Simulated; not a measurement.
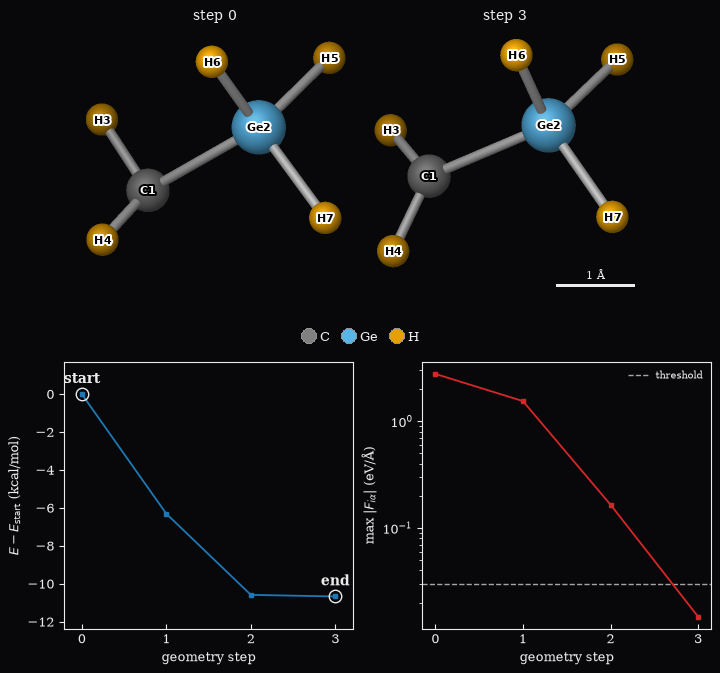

First and last geometry of a relaxation of CH5Ge (multiplicity 2) (coarse preliminary run), with the history of the run. The picture is a ball-and-stick view, seen at a tilt.

The start comes from a force field.

Method: UKS PBE-D4/def2-SVP.

Input
```yaml
crystal:
  periodic: [false, false, false]
  atoms:
    - {symbol: C, position_ang: [-0.087800, -1.273600, -0.117900]}
    - {symbol: Ge, position_ang: [0.181500, 0.686200, -0.135700]}
    - {symbol: H, position_ang: [-1.261800, -1.418000, -0.145100]}
    - {symbol: H, position_ang: [0.390200, -1.665400, 0.775400]}
    - {symbol: H, position_ang: [-0.445800, 1.307500, -1.421500]}
    - {symbol: H, position_ang: [-0.453900, 1.337100, 1.126600]}
    - {symbol: H, position_ang: [1.738900, 0.958200, -0.127400]}
basis:
  gaussian: {orbitals: def2-SVP}
magnetization: {spin_polarized: true, initial_magnetization: 1}
hamiltonian: {xc: pbe, dispersion: d4}
relax: {f_tol: 0.03, max_steps: 200}
```

What do the curves and the structures tell?

It converged. After 3 geometry steps the energy has fallen by 10.7 kcal/mol. Largest force component: 2.8 eV/Å at the start, 0.015 eV/Å at the end. C1 moves most after the best rigid fit: 0.29 Å. Largest moves by element: C 0.29 Å, H 0.26 Å, Ge 0.06 Å. Some distances before and after: C1–H3 1.183 → 1.103 Å, C1–Ge2 1.978 → 1.930 Å, Ge2–H7 1.581 → 1.552 Å, C1–H4 1.086 → 1.102 Å. Bond angles that change, for instance: Ge2–C1–H3 104.8° → 121.8°, Ge2–C1–H4 107.7° → 122.0°, C1–Ge2–H7 107.7° → 110.3°.

Time and hardware: the run behind this (7 atoms in its input) needed 6 s on 2 threads (processor not recorded). The program was a development build.
